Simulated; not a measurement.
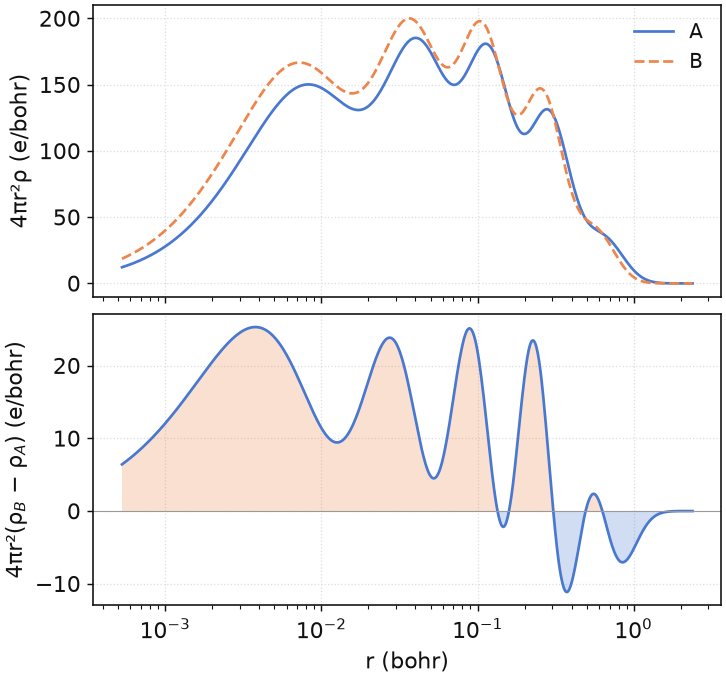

Two nuclei with the same 75 electrons, [Xe] 4f14 5d7 (open shells shared over both j by 2j + 1), were computed: Am²⁰⁺; Md²⁶⁺. Computed with the in-house radial solver: Dirac Kohn-Sham, PBEsol, spin-unpolarised, spherical densities, point nucleus.

The plot shows both radial densities and the radial density of run B less that of run A; on the logarithmic r axis, areas aren't charges.

Question: Which run is A and which is B? Where does the charge move?

Answer: A is Am²⁰⁺; B is Md²⁶⁺. B holds 4.2 electrons more than A where the difference is positive (most at r = 0.0038 bohr) and 4.2 electrons fewer where it is negative (most at r = 0.37 bohr), with no net change. The larger nuclear charge draws every shell in.

Timing: of two timed runs behind this, the shorter took 0.17 s of wall time and the longer 0.18 s, on one thread (processor not recorded).
